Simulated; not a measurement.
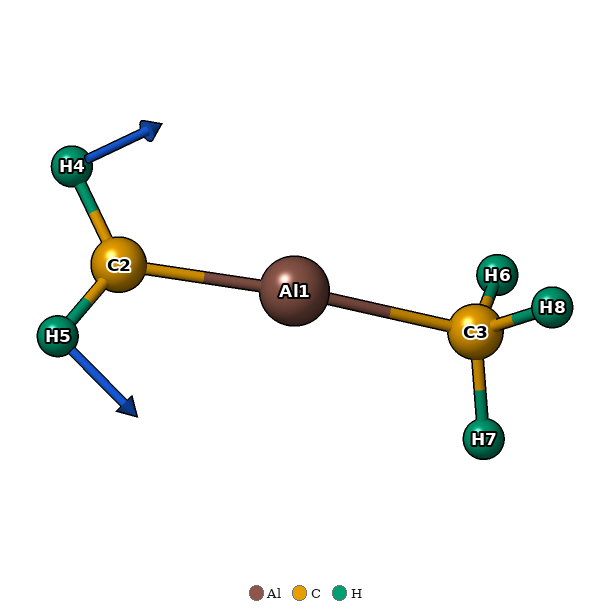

The arrows show one normal mode. Harmonic vibrations computed with RKS PBE0-D4/def2-TZVP at a stationary point of the same level.

> What kind of motion is it?

Mostly angle bending.

> At what wavenumber does it lie?

1316 cm⁻¹; it is mode 11 of 18 counted from the lowest.

Timing: a run of the PBE0-D4/def2-TZVP vibrational analysis behind this (8 atoms in its input) needed 27 s of wall time on 4 threads of Arm Neoverse V2. The host was shared with other jobs. The program was a development build.
